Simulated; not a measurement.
**triplet C5H10O2 at 3 levels**

We compute a comparison of 3 runs (UB3LYP/6-31G*, USVWN5/6-31G*, UMP2/6-31G*) of triplet C5H10O2. 

The calculation is run with an electronic-structure code.

27 further runs of the same task are left out: 27 set aside as unsound or not needed. Runs told in other sessions of the task aren't counted.

## (1) The molecule

The species is C5H10O2 (17 atoms), meant as a triplet with charge 0. As SMILES of the parent species, `CCOC(=O)CC`. Geometry: relaxed at PBE0-D4/def2-TZVP. This is one conformer, not always the lowest. That shape belongs to the parent species and isn't relaxed for this state.

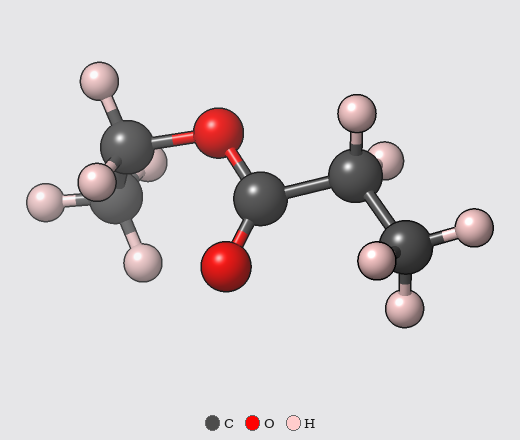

Viewed from a chosen angle; carbon dark grey, oxygen red, hydrogen pink.

## (2) A single-point energy at UB3LYP/6-31G(d) (spherical functions) (run 1)

The input, in.yaml:

```yaml
crystal:
  periodic: [false, false, false]
  atoms:
    - {symbol: C, position_ang: [1.084350, -0.405420, -2.437660]}
    - {symbol: C, position_ang: [1.671310, -0.558380, -1.055810]}
    - {symbol: O, position_ang: [0.658770, -0.851010, -0.085100]}
    - {symbol: C, position_ang: [0.003110, 0.198930, 0.429400]}
    - {symbol: O, position_ang: [0.230350, 1.341430, 0.132280]}
    - {symbol: C, position_ang: [-1.037330, -0.251720, 1.417480]}
    - {symbol: C, position_ang: [-1.794120, 0.898890, 2.045980]}
    - {symbol: H, position_ang: [0.528400, -1.300280, -2.724750]}
    - {symbol: H, position_ang: [0.416950, 0.456180, -2.480320]}
    - {symbol: H, position_ang: [1.885320, -0.252700, -3.164940]}
    - {symbol: H, position_ang: [2.201500, 0.345890, -0.752310]}
    - {symbol: H, position_ang: [2.353320, -1.408100, -1.005820]}
    - {symbol: H, position_ang: [-0.531080, -0.863190, 2.170990]}
    - {symbol: H, position_ang: [-1.709430, -0.937760, 0.892080]}
    - {symbol: H, position_ang: [-1.117510, 1.568040, 2.579290]}
    - {symbol: H, position_ang: [-2.305490, 1.492400, 1.286940]}
    - {symbol: H, position_ang: [-2.538430, 0.526800, 2.752260]}
basis:
  gaussian:
    orbitals: 6-31G_st_-spherical.json
magnetization:
  spin_polarized: true
  initial_magnetization: 2
hamiltonian:
  xc: {name: B3LYP}
accuracy: high
output: {orbitals: {seedname: orbitals}}
```

The basis set 6-31G* is read from a file made from the Basis Set Exchange's data (not shown).

Run with:

```console
$ dft run in.yaml --threads 1 --pin off --max-ram 3480MiB --events-out events.jsonl --progress --plain --runs-dir runs
```

What it wrote:

```text
Warning: RAYON_NUM_THREADS=1 ignored (pool sized by the plan → 1); use --threads N
Functional definition: B3LYP
  name "B3LYP"
  parameter a0 = 0.2
  parameter ax = 0.72
  parameter ac = 0.81
  exchange = (1 - a0 - ax)*slater_x + ax*b88_x + a0*exact_x
  correlation = (1 - ac)*vwn_rpa_c + ac*lyp_c
3009 factors; integrals over basis functions are off by at most 7.7e-9 eV
mean field evaluation 1: about -9428.5270 eV, gradient 4.2e1 eV
mean field evaluation 2: about -9427.4790 eV, gradient 4.5e1 eV
mean field evaluation 4: about -9436.8157 eV, gradient 3.4e0 eV
mean field evaluation 8: about -9437.2693 eV, gradient 3.5e-1 eV
mean field evaluation 16: about -9437.2735 eV, gradient 2.8e-2 eV
mean field evaluation 32: about -9437.2736 eV, gradient 3.1e-6 eV
mean field -9437.27361093 eV, -346.8134083878 hartree, gradient 7.4e-8 eV, S^2 2.005180; 2 other end points of the search recorded, 0 dependent functions left out
reference -9437.27365412 eV, -346.8134099750 hartree; 29, 27 occupied and 89, 91 virtual orbitals, 3009 factors
Total energy: -9437.27365412 eV, -346.8134099750 hartree
```

Wall time 18 s (1 thread of AMD EPYC 9R45 (Zen 5), shared host); peak memory 0.76 GiB.

## (3) A single-point energy at USVWN5/6-31G(d) (spherical functions) (run 2)

The input, input.yaml:

```yaml
crystal:
  periodic: [false, false, false]
  atoms:
    - {symbol: C, position_ang: [1.084350, -0.405420, -2.437660]}
    - {symbol: C, position_ang: [1.671310, -0.558380, -1.055810]}
    - {symbol: O, position_ang: [0.658770, -0.851010, -0.085100]}
    - {symbol: C, position_ang: [0.003110, 0.198930, 0.429400]}
    - {symbol: O, position_ang: [0.230350, 1.341430, 0.132280]}
    - {symbol: C, position_ang: [-1.037330, -0.251720, 1.417480]}
    - {symbol: C, position_ang: [-1.794120, 0.898890, 2.045980]}
    - {symbol: H, position_ang: [0.528400, -1.300280, -2.724750]}
    - {symbol: H, position_ang: [0.416950, 0.456180, -2.480320]}
    - {symbol: H, position_ang: [1.885320, -0.252700, -3.164940]}
    - {symbol: H, position_ang: [2.201500, 0.345890, -0.752310]}
    - {symbol: H, position_ang: [2.353320, -1.408100, -1.005820]}
    - {symbol: H, position_ang: [-0.531080, -0.863190, 2.170990]}
    - {symbol: H, position_ang: [-1.709430, -0.937760, 0.892080]}
    - {symbol: H, position_ang: [-1.117510, 1.568040, 2.579290]}
    - {symbol: H, position_ang: [-2.305490, 1.492400, 1.286940]}
    - {symbol: H, position_ang: [-2.538430, 0.526800, 2.752260]}
basis:
  gaussian:
    orbitals: 6-31G_st_-spherical.json
hamiltonian:
  xc: {name: SVWN5}
output: {orbitals: {seedname: orbitals}}
magnetization:
  spin_polarized: true
  initial_magnetization: 2
accuracy: high
```

The basis set 6-31G* is read from a file made from the Basis Set Exchange's data (not shown).

Run with:

```console
$ dft run input.yaml --threads 1 --pin off --max-ram 3480MiB --events-out events.jsonl --progress --plain --runs-dir runs
```

What it wrote:

```text
Warning: RAYON_NUM_THREADS=1 ignored (pool sized by the plan → 1); use --threads N
Functional definition: SVWN5
  name "SVWN5"
  exchange = slater_x
  correlation = vwn5_c
3009 factors; integrals over basis functions are off by at most 7.7e-9 eV
mean field evaluation 1: about -9344.4081 eV, gradient 5.2e1 eV
mean field evaluation 2: about -9331.8904 eV, gradient 6.9e1 eV
mean field evaluation 4: about -9355.5838 eV, gradient 1.9e1 eV
mean field evaluation 8: about -9357.4122 eV, gradient 3.9e-1 eV
mean field evaluation 16: about -9357.3950 eV, gradient 6.3e-4 eV
mean field evaluation 32: about -9353.4750 eV, gradient 1.8e1 eV
mean field -9357.39501431 eV, -343.8779241058 hartree, gradient 3.1e-8 eV, S^2 2.002164; 6 other end points of the search recorded, 0 dependent functions left out
reference -9357.39501722 eV, -343.8779242127 hartree; 29, 27 occupied and 89, 91 virtual orbitals, 3009 factors
Total energy: -9357.39501722 eV, -343.8779242127 hartree
```

It took 6.3 s on 1 thread of AMD EPYC 9R45 (Zen 5), shared host; peak memory 0.51 GiB.

## (4) A single-point energy at UMP2/6-31G(d) (spherical functions) (run 3)

The input, run.yaml:

```yaml
crystal:
  periodic: [false, false, false]
  atoms:
    - {symbol: C, position_ang: [1.084350, -0.405420, -2.437660]}
    - {symbol: C, position_ang: [1.671310, -0.558380, -1.055810]}
    - {symbol: O, position_ang: [0.658770, -0.851010, -0.085100]}
    - {symbol: C, position_ang: [0.003110, 0.198930, 0.429400]}
    - {symbol: O, position_ang: [0.230350, 1.341430, 0.132280]}
    - {symbol: C, position_ang: [-1.037330, -0.251720, 1.417480]}
    - {symbol: C, position_ang: [-1.794120, 0.898890, 2.045980]}
    - {symbol: H, position_ang: [0.528400, -1.300280, -2.724750]}
    - {symbol: H, position_ang: [0.416950, 0.456180, -2.480320]}
    - {symbol: H, position_ang: [1.885320, -0.252700, -3.164940]}
    - {symbol: H, position_ang: [2.201500, 0.345890, -0.752310]}
    - {symbol: H, position_ang: [2.353320, -1.408100, -1.005820]}
    - {symbol: H, position_ang: [-0.531080, -0.863190, 2.170990]}
    - {symbol: H, position_ang: [-1.709430, -0.937760, 0.892080]}
    - {symbol: H, position_ang: [-1.117510, 1.568040, 2.579290]}
    - {symbol: H, position_ang: [-2.305490, 1.492400, 1.286940]}
    - {symbol: H, position_ang: [-2.538430, 0.526800, 2.752260]}
basis:
  gaussian: {orbitals: 6-31G_st_-spherical.json}
total_charge: 0
magnetization: {spin_polarized: true, initial_magnetization: 2}
correlation: {method: mp2, frozen_orbitals: {C: 1, H: 0, O: 1}}
accuracy: high
```

The basis set 6-31G* is read from a file made from the Basis Set Exchange's data (not shown).

Run with:

```console
$ dft run run.yaml --threads 1 --pin off --max-ram 3480MiB --events-out events.jsonl --progress --plain --runs-dir runs
```

What it wrote (excerpt; [...] marks lines left out):

```text
Warning: RAYON_NUM_THREADS=1 ignored (pool sized by the plan → 1); use --threads N
Functional definition: HF
  name "HF"
[...]
3009 factors; integrals over basis functions are off by at most 7.7e-9 eV
[...]
mean field -9380.74033849 eV, -344.7358489453 hartree, gradient 1.8e-8 eV, S^2 2.016553; 6 other end points of the search recorded, 0 dependent functions left out
7 core orbitals not correlated: weight in the atoms' cores, before any rotation towards them, 1.000 or more for the frozen orbitals, at most 0.000 for the correlated occupied ones
reference -9380.74033849 eV, -344.7358489453 hartree; 22, 20 occupied and 89, 91 virtual orbitals, 3009 factors
second order -25.29341691 eV of doubles, -0.00000000 eV of singles
Total energy: -9406.03375540 eV, -345.6653648722 hartree
```

Wall time 9.9 s (1 thread of AMD EPYC 9R45 (Zen 5), shared host); peak memory 0.6 GiB.

## (5) All runs side by side

```
run                                level  frozen core orbitals  energy (Eh)  HOMO energy (eV)   ⟨S²⟩  wall time
  1  UB3LYP/6-31G* (spherical functions)                     –  -346.813410             -1.84  2.005       18 s
  2  USVWN5/6-31G* (spherical functions)                     –  -343.877924             -0.58  2.002      6.3 s
  3    UMP2/6-31G* (spherical functions)                     7  -345.665365                 –  2.017      9.9 s
```

## (6) Summary of results

| quantity | value |
| --- | --- |
| run 3: total energy | -345.66536 Eh |
| run 3: correlation energy (7 core orbitals frozen) | -929.5 mEh |
| run 3: ⟨S²⟩ of the reference determinant | 2.017 |

In words: Totals of different functionals can't be ranked against each other. All runs together took 35 s, the longest 18 s.
